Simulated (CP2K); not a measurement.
**NEXAFS of 2-pyridone from linear-response TDDFT**

Aim: the absorption lines of gas-phase 2-pyridone (O K edge), atom by atom, and how they depend on functional, basis and the core-level correction.

Program: CP2K 2026.2. Level of theory: linear-response TDDFT with core-valence separation, all-electron GAPW. Results are calculated unless marked as measured.

## Step 1: Set-up

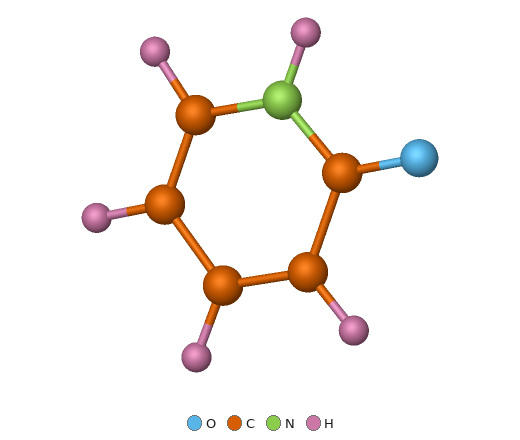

Start, viewed tilted; oxygen blue, carbon orange, nitrogen green, hydrogen pink.

Bond lengths: O1–C2 1.225 Å, C2–C3 1.487 Å, C3–C4 1.341 Å, C4–C5 1.445 Å, C5–C6 1.339 Å, C2–N7 1.375 Å, C6–N7 1.372 Å, C3–H8 1.081 Å, C4–H9 1.085 Å, C5–H10 1.085 Å, C6–H11 1.085 Å, N7–H12 1.012 Å. Angles: O1–C2–C3 121.3°, O1–C2–N7 122.9°, C3–C2–N7 115.8°, C2–C3–C4 119.6°, C2–C3–H8 117.1°, C4–C3–H8 123.3°, C3–C4–C5 120.7°, C3–C4–H9 120.9°, C5–C4–H9 118.4°, C4–C5–C6 119.8°, C4–C5–H10 118.8°, C6–C5–H10 121.4°, C5–C6–N7 120.2°, C5–C6–H11 122.8°.

## Step 2: Relaxing the start structure

The start structure is a rough guess, built from the bonding pattern.

run.inp

```
&GLOBAL
  PROJECT mol
  RUN_TYPE GEO_OPT
  PRINT_LEVEL LOW
  PREFERRED_DIAG_LIBRARY SCALAPACK
&END GLOBAL
&MOTION
  &GEO_OPT
    OPTIMIZER BFGS
    MAX_ITER 60
    MAX_FORCE 6.0E-4
    MAX_DR 6.0E-3
    RMS_DR 3.0E-3
  &END GEO_OPT
&END MOTION
&FORCE_EVAL
  &DFT
    BASIS_SET_FILE_NAME BASIS_MOLOPT_UZH
    POTENTIAL_FILE_NAME POTENTIAL_UZH
    CHARGE 0
    &MGRID
      CUTOFF 320
      REL_CUTOFF 40
    &END MGRID
    &SCF
      EPS_SCF 1.0E-6
      MAX_SCF 60
    &END SCF
    &XC
      &XC_FUNCTIONAL PBE
      &END XC_FUNCTIONAL
    &END XC
  &END DFT
  &SUBSYS
    &CELL
      ABC 13 13 13
      PERIODIC XYZ
    &END CELL
    &TOPOLOGY
      &CENTER_COORDINATES
      &END CENTER_COORDINATES
    &END TOPOLOGY
    &COORD
      O     2.607600    0.390500    0.096500
      C     1.398300    0.199000    0.051600
      C     0.436800    1.332700    0.032300
      C    -0.880100    1.083700   -0.017000
      C    -1.373400   -0.273900   -0.051700
      C    -0.509000   -1.296200   -0.034400
      N     0.841000   -1.057900    0.016000
      H     0.852500    2.330600    0.059700
      H    -1.600800    1.894400   -0.032000
      H    -2.444700   -0.439900   -0.091400
      H    -0.824900   -2.333800   -0.058700
      H     1.496600   -1.829200    0.029200
    &END COORD
    &KIND O
      BASIS_SET TZV2P-MOLOPT-PBE-GTH-q6
      POTENTIAL GTH-PBE-q6
    &END KIND
    &KIND C
      BASIS_SET TZV2P-MOLOPT-PBE-GTH-q4
      POTENTIAL GTH-PBE-q4
    &END KIND
    &KIND N
      BASIS_SET TZV2P-MOLOPT-PBE-GTH-q5
      POTENTIAL GTH-PBE-q5
    &END KIND
    &KIND H
      BASIS_SET TZV2P-MOLOPT-PBE-GTH-q1
      POTENTIAL GTH-PBE-q1
    &END KIND
  &END SUBSYS
&END FORCE_EVAL
```

On the command line:

```console
> OMP_NUM_THREADS=4 cp2k.psmp -i run.inp -o run.out
```

Numbers of over 12 decimals in the logs are rounded to 6 here.

What it wrote:

```text
 [... set-up and first SCF ...]
    18 DIIS/Diag.  0.60E-06    0.9     0.00000078       -57.3773232729 -1.26E-12
  *** SCF run converged in    18 steps ***
  Electronic density on regular grids:        -35.9999999779        0.0000000221
  Core density on regular grids:               35.9999999977       -0.0000000023
  Total charge density on r-space grids:        0.0000000198
  Total charge density g-space grids:           0.0000000198
  Overlap energy of the core charge distribution:               3.63104e-06
[...]
Total charge density on r-space grids:        0.0000000205
  Total charge density g-space grids:           0.0000000205
  Overlap energy of the core charge distribution:               2.6326e-06
  Self energy of the core charge distribution:               -140.079278
  Core Hamiltonian energy:                                     42.490718
  Hartree energy:                                              56.708531
  Exchange-correlation energy:                                -16.502406
  Total energy:                                               -57.382432
 ENERGY| Total FORCE_EVAL ( QS ) energy [hartree]            -57.382432
```

The job ended after 2 min (4 threads of Arm Neoverse V2, shared host; peak memory 1.2 GiB; 4.8 min of CPU time).

The optimisation converged. Bond lengths (Å): O1–C2 1.240, C2–C3 1.449, C2–N7 1.423, C3–C4 1.372, C4–C5 1.424, C5–C6 1.369, C6–N7 1.365, C–H 1.086 to 1.091, N–H 1.019.

## Step 3: O K edge, PBEh(45%), aug-cc-pVDZ

One atom of each bonding pattern is excited: O1 (bonded to C).

run.inp

```
&GLOBAL
  PROJECT mol
  RUN_TYPE ENERGY
  PRINT_LEVEL LOW
  PREFERRED_DIAG_LIBRARY SCALAPACK
&END GLOBAL
&FORCE_EVAL
  &DFT
    BASIS_SET_FILE_NAME EMSL_BASIS_SETS
    POTENTIAL_FILE_NAME POTENTIAL
    AUTO_BASIS RI_XAS MEDIUM
    CHARGE 0
    &MGRID
      CUTOFF 300
      REL_CUTOFF 50
      NGRIDS 5
    &END MGRID
    &QS
      METHOD GAPW
    &END QS
    &POISSON
      PERIODIC NONE
      PSOLVER WAVELET
    &END POISSON
    &SCF
      SCF_GUESS ATOMIC
      EPS_SCF 1.0E-07
      MAX_SCF 60
    &END SCF
    &XC
      &XC_FUNCTIONAL
        &HYB_GGA_XC_PBEH
          _BETA 0.45
        &END HYB_GGA_XC_PBEH
      &END XC_FUNCTIONAL
      &HF
        FRACTION 0.45
        &MEMORY
          MAX_MEMORY 6000
        &END MEMORY
      &END HF
    &END XC
    &XAS_TDP
      &DONOR_STATES
        DEFINE_EXCITED BY_INDEX
        ATOM_LIST 1
        STATE_TYPES 1s
        N_SEARCH 7
        LOCALIZE
      &END DONOR_STATES
      TAMM_DANCOFF T
      N_EXCITED 30
      GRID O 150 200
      &KERNEL
        RI_REGION 3
        &XC_FUNCTIONAL
          &HYB_GGA_XC_PBEH
            _BETA 0.45
          &END HYB_GGA_XC_PBEH
        &END XC_FUNCTIONAL
        &EXACT_EXCHANGE
          FRACTION 0.45
        &END EXACT_EXCHANGE
      &END KERNEL
    &END XAS_TDP
    &LOCALIZE
    &END LOCALIZE
  &END DFT
  &SUBSYS
    &CELL
      ABC 14 14 14
      PERIODIC NONE
    &END CELL
    &TOPOLOGY
      &CENTER_COORDINATES
      &END CENTER_COORDINATES
    &END TOPOLOGY
    &COORD
      O     2.660069    0.353384    0.095500
      C     1.425871    0.245821    0.049532
      C     0.450431    1.317653    0.032192
      C    -0.897985    1.068396   -0.015572
      C    -1.409555   -0.260234   -0.051092
      C    -0.514035   -1.296051   -0.035962
      N     0.826544   -1.044221    0.009034
      H     0.848313    2.329646    0.062003
      H    -1.597403    1.905434   -0.026319
      H    -2.476538   -0.460662   -0.087752
      H    -0.808044   -2.344199   -0.057229
      H     1.492332   -1.814967    0.025665
    &END COORD
    &KIND O
      BASIS_SET aug-cc-pVDZ
      POTENTIAL ALL
    &END KIND
    &KIND C
      BASIS_SET aug-cc-pVDZ
      POTENTIAL ALL
    &END KIND
    &KIND N
      BASIS_SET aug-cc-pVDZ
      POTENTIAL ALL
    &END KIND
    &KIND H
      BASIS_SET aug-cc-pVDZ
      POTENTIAL ALL
    &END KIND
  &END SUBSYS
&END FORCE_EVAL
```

What it wrote:

```text
[banner, memory and clock lines left out]
 [... set-up lines ...]
 [... banner ...]
 TOTAL NUMBERS AND MAXIMUM NUMBERS
  Total number of            - Atomic kinds:                                   4
                             - Atoms:                                         12
                             - Shell sets:                                    81
                             - Shells:                                        88
                             - Primitive Cartesian functions:                154
                             - Cartesian basis functions:                    220
                             - Spherical basis functions:                    206
  Maximum angular momentum of the orbital basis functions:                     2
 SCF PARAMETERS         Density guess:                                    ATOMIC
                        max_scf:                                              60
                        max_scf_history:                                       0
                        max_diis:                                              4
                        eps_scf:                                        1.00E-07
                        eps_scf_history:                                0.00E+00
                        eps_diis:                                       1.00E-01
                        eps_eigval:                                     1.00E-05
                        level_shift [a.u.]:                             0.000000
                        Mixing method:                           DIRECT_P_MIXING
                        No outer SCF
 Extrapolation method: initial_guess
 Number of electrons:                                                         50
 Number of occupied orbitals:                                                 25
 Number of molecular orbitals:                                                25
 Number of orbital functions:                                                206
 Number of independent orbital functions:                                    206
 SCF WAVEFUNCTION OPTIMIZATION
  Step     Update method      Time    Convergence         Total energy    Change
     1 P_Mix/Diag. 0.40E+00   12.2     1.84052413      -325.3367093029 -3.25E+02
     2 P_Mix/Diag. 0.40E+00    3.4     1.06614866      -324.2364767194  1.10E+00
     3 P_Mix/Diag. 0.40E+00    3.0     0.63467254      -323.7321132234  5.04E-01
     4 P_Mix/Diag. 0.40E+00    2.7     0.38204788      -323.4890418084  2.43E-01
     5 P_Mix/Diag. 0.40E+00    2.8     0.22889126      -323.3653732404  1.24E-01
     6 P_Mix/Diag. 0.40E+00    2.8     0.13617337      -323.2994167626  6.60E-02
     7 P_Mix/Diag. 0.40E+00    2.8     0.08481865      -323.2629190277  3.65E-02
     8 DIIS/Diag.  0.20E-02    2.5     0.05708138      -323.2421746639  2.07E-02
     9 DIIS/Diag.  0.50E-03    2.3     0.00093842      -323.2128327071  2.93E-02
    10 DIIS/Diag.  0.71E-03    2.4     0.00086109      -323.2128315453  1.16E-06
    11 DIIS/Diag.  0.44E-03    2.3     0.00096738      -323.2128331265 -1.58E-06
    12 DIIS/Diag.  0.65E-04    2.3     0.00013412      -323.2128336879 -5.61E-07
    13 DIIS/Diag.  0.47E-04    2.3     0.00002677      -323.2128336970 -9.01E-09
    14 DIIS/Diag.  0.38E-04    2.3     0.00001319      -323.2128336976 -6.32E-10
    15 DIIS/Diag.  0.22E-05    2.3     0.00000329      -323.2128336981 -5.04E-10
    16 DIIS/Diag.  0.13E-05    2.4     0.00000281      -323.2128336981 -2.64E-11
    17 DIIS/Diag.  0.66E-06    2.5     0.00000149      -323.2128336981 -2.27E-12
    18 DIIS/Diag.  0.35E-06    2.3     0.00000040      -323.2128336981 -9.66E-13
    19 DIIS/Diag.  0.33E-06    2.3     0.00000015      -323.2128336981 -2.27E-13
    20 DIIS/Diag.  0.18E-06    2.4     0.00000006      -323.2128336981 -2.27E-13
  *** SCF run converged in    20 steps ***
  Electronic density on regular grids:        -36.9616301002       13.0383698998
  Core density on regular grids:               50.0000000000       -0.0000000000
  Hard and soft densities (Lebedev):         -272.2786454201     -259.2402750530
  Total Rho_soft + Rho1_hard - Rho1_soft      -50.0000004673
  Total charge density (r-space):              -0.0000004673
  Total Rho_soft + Rho0_soft (g-space):        -0.0000005445
  Overlap energy of the core charge distribution:               1.01963e-05
  Self energy of the core charge distribution:               -273.325800
  Core Hamiltonian energy:                                    -48.222827
  Hartree energy:                                              99.928319
  Exchange-correlation energy:                                -10.108933
  Hartree-Fock Exchange energy:                               -19.120122
  GAPW| Exc from hard and soft atomic rho1:                   -14.883859
  GAPW| local Eh = 1 center integrals:                        -57.479622
  Total energy:                                              -323.212834
  !===========================================================================!
  !                              XAS TDP                                      !
  !    Starting TDDFPT driven X-rays absorption spectroscopy calculations     !
  !===========================================================================!
  # Create and initialize the XAS_TDP environment
 LOCALIZE| The spread relative to a set of orbitals is computed
 LOCALIZE| Orbitals to be localized: Those with index between          1 and        7
 LOCALIZE| Spread defined by the Berry phase operator
 LOCALIZE| Optimal unitary transformation generated by Jacobi algorithm
  XAS_TDP| Reference calculation: Restricted Closed-Shell Kohn-Sham
  XAS_TDP| Tamm-Dancoff Approximation (TDA): On
  XAS_TDP| Transition Dipole Representation: VELOCITY
  XAS_TDP| EPS_PGF_XAS: 1.0E-05 (= EPS_PGF_ORB)
  XAS_TDP| EPS_FILTER: 1.0E-10
  XAS_TDP| Radial Grid(s) Info: Kind,  na,  nr
                                   O, 150, 200
  XAS_TDP| RI Region's Radius:  3.00 Ang
  XAS_TDP| XC Kernel Functional(s) used for the kernel:
 [... set-up lines ...]
  XAS_TDP| Exact Exchange Kernel: Yes
  EXACT_EXCHANGE| Scale: 0.450
  EXACT_EXCHANGE| Potential : Coulomb
  EXACT_EXCHANGE| EPS_SCREENING: 1.0E-08
  XAS_TDP| Overlap matrix occupation:  1.00
  # Localizing core orbitals for better identification
    Spread Functional     sum_in -w_i ln(|z_in|^2)    sum_in w_i(1-|z_in|^2)
                          sum_in w_i(1-|z_in|^2)/n
    Initial Spread (Berry) :                 0.6259448634        0.6253977571
                                             0.0893425367
    Localization by iterative Jacobi rotation
    Localization  for spin   1 converged in      2 iterations
    Spread Functional     sum_in -w_i ln(|z_in|^2)    sum_in w_i(1-|z_in|^2)
                          sum_in w_i(1-|z_in|^2)/n
    Total Spread (Berry) :                   0.6165819765        0.6160526718
                                             0.0880075245
  # Diagonalize localized MOs wrt the KS matrix in the subspace of each excited
    atom for better donor state identification.
  # Assign the relevant subset of the    7  lowest energy MOs to excited atoms
                    Associated    Associated        Distance to   MO spread (Ang^2)
  Spin  MO index    atom index     atom kind    MO center (Ang)   -w_i ln(|z_ij|^2)
     1         1             1             O          1.285E-04           1.498E-02
  # Integrating the xc kernel on the atomic grids ...
      Excited atom, natoms in RI_REGION:
                 1                    6
  # Computing the RI 3-center Coulomb integrals ...
  # Computing the RI 3-center Exchange integrals for batch    1(/   1) of 1 atoms of kind: O
  # Start of calculations for donor state of type 1s for atom   1 of kind O
    The following localized MO(s) have been associated with the donor state(s)
    based on the overlap with the components of a minimal STO basis:
                                             Spin   MO index     overlap(sum)
                                                1          1          0.99550
    The next best overlap for spin 1 is 0.00000 for MO with index    1
    Mulliken population analysis retricted to the associated MO(s) yields:
                                                  Spin  MO index     charge
                                                     1         1      0.996
    Calculations done:
    First singlet XAS excitation energy (eV):                527.278319
  !===========================================================================!
  !     End of TDDFPT driven X-rays absorption spectroscopy calculations      !
  !===========================================================================!
 ENERGY| Total FORCE_EVAL ( QS ) energy [hartree]           -323.212834
```

Wall time 66 s (4 threads); peak memory 2.6 GiB; 3 min of CPU time.

206 basis functions. The leading line of an atom is its first one with 35 % of the strongest within 2.5 eV of its lowest line over the strength cut. The first lines with a strength over 0.0015, states within 0.01 eV together:

```csv
atom,energy (eV),states,"strength, one atom"
O1 (bonded to C),527.28,1,0.0303
,529.46,1,0.0025
,531.68,1,0.0017
,532.12,1,0.0024
,533.68,1,0.0044
,533.81,1,0.0026
,534.23,1,0.0027
```

On this uncorrected scale the thresholds (GW2X ionisation energy less its shift, from the run below) lie at O1 531.9 eV; lines above them are discretised continuum.

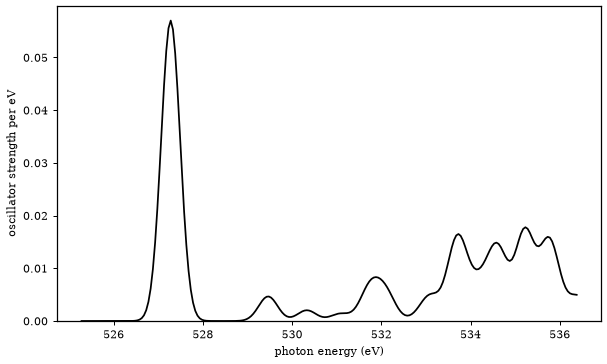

The O K spectrum of all atoms, Gaussian full width 0.5 eV.

## Step 4: GW2X correction, O K edge

Changed: GW2X switched on. The orbitals of the earlier run with this functional and basis are copied in, so most of the SCF is skipped.

Edit run.inp of step 3 so:

```diff
@@ -25,3 +25,3 @@
     &SCF
-      SCF_GUESS ATOMIC
+      SCF_GUESS RESTART
       EPS_SCF 1.0E-07
@@ -64,2 +64,4 @@
       &END KERNEL
+      &GW2X
+      &END GW2X
     &END XAS_TDP
```

What it wrote:

```text
 [... SCF ...]
 Total energy:                                              -323.212834
 [...]
  # Start of calculations for donor state of type 1s for atom   1 of kind O
    The following localized MO(s) have been associated with the donor state(s)
    based on the overlap with the components of a minimal STO basis:
                                             Spin   MO index     overlap(sum)
                                                1          1          0.99550
    The next best overlap for spin 1 is 0.00000 for MO with index    1
    Mulliken population analysis retricted to the associated MO(s) yields:
                                                  Spin  MO index     charge
                                                     1         1      0.996
    - GW2X correction for donor MO with spin  1 and MO index    1:
                             iteration                convergence (eV)
                                     1                       15.894447
                                     2                        5.927426
                                     3                        0.240833
                                     4                        0.000302
      Final GW2X shift for this donor MO (eV):   4.454894
    Calculations done:
    First singlet XAS excitation energy (eV):                531.733208
    Ionization potentials for XPS (GW2X):                    536.375283
  !===========================================================================!
  !     End of TDDFPT driven X-rays absorption spectroscopy calculations      !
  !===========================================================================!
 ENERGY| Total FORCE_EVAL ( QS ) energy [hartree]           -321.589080
```

The job ended after 20 s (4 threads; peak memory 2.6 GiB; 52 s of CPU time).

The closing ENERGY line (-321.589 Ha) differs from the SCF total energy (-323.213 Ha); it is printed after the GW2X step and isn't used here.

Against PBEh(45%) in aug-cc-pVDZ, the leading line moves by +4.45 eV, to 531.73 eV.

```csv
atom,GW2X shift (eV),core ionisation energy (eV),leading line (eV),term value (eV)
O1,4.45,536.38,531.73,4.65
```

## Step 5: Another basis, O K edge

Changed: basis from aug-cc-pVDZ to pc-2.

Edit run.inp of step 3 so:

```diff
@@ -92,3 +92,3 @@
     &KIND O
-      BASIS_SET aug-cc-pVDZ
+      BASIS_SET pc-2
       POTENTIAL ALL
@@ -96,3 +96,3 @@
     &KIND C
-      BASIS_SET aug-cc-pVDZ
+      BASIS_SET pc-2
       POTENTIAL ALL
@@ -100,3 +100,3 @@
     &KIND N
-      BASIS_SET aug-cc-pVDZ
+      BASIS_SET pc-2
       POTENTIAL ALL
@@ -104,3 +104,3 @@
     &KIND H
-      BASIS_SET aug-cc-pVDZ
+      BASIS_SET pc-2
       POTENTIAL ALL
```

What it wrote:

```text
 [... SCF ...]
 Total energy:                                              -323.287894
 [...]
  # Start of calculations for donor state of type 1s for atom   1 of kind O
    The following localized MO(s) have been associated with the donor state(s)
    based on the overlap with the components of a minimal STO basis:
                                             Spin   MO index     overlap(sum)
                                                1          1          0.99912
    The next best overlap for spin 1 is 0.00000 for MO with index    1
    Mulliken population analysis retricted to the associated MO(s) yields:
                                                  Spin  MO index     charge
                                                     1         1      1.000
    Calculations done:
    First singlet XAS excitation energy (eV):                526.652290
  !===========================================================================!
  !     End of TDDFPT driven X-rays absorption spectroscopy calculations      !
  !===========================================================================!
 ENERGY| Total FORCE_EVAL ( QS ) energy [hartree]           -323.287894
```

Elapsed: 82 s, on 4 threads; peak memory 4.2 GiB.

Against PBEh(45%) in aug-cc-pVDZ, the leading line moves by -0.63 eV, to 526.65 eV; the strength of O1's goes from 0.0303 to 0.0321.

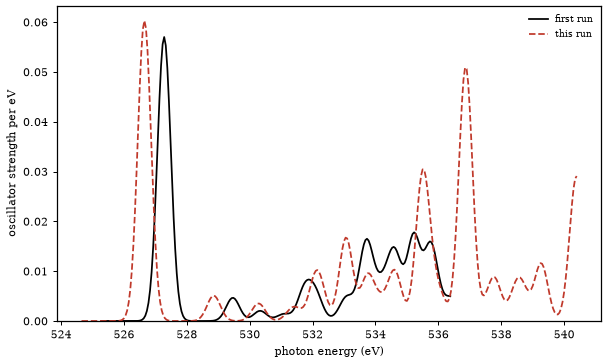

This run beside the first.

[end of part 1 of 2]

[Banner, clock and machine lines of the logs are left out without a mark of their own.]

[Logs are printed without paths, hosts, clocks, repeated set-up lines and the standing remarks that a program may print on its own settings, such as how far it seeks lower states.]

[Hosts, paths, dates, database ids (printed as entryN), source tags and the programs' standing remarks are cut or masked in the printed files.]
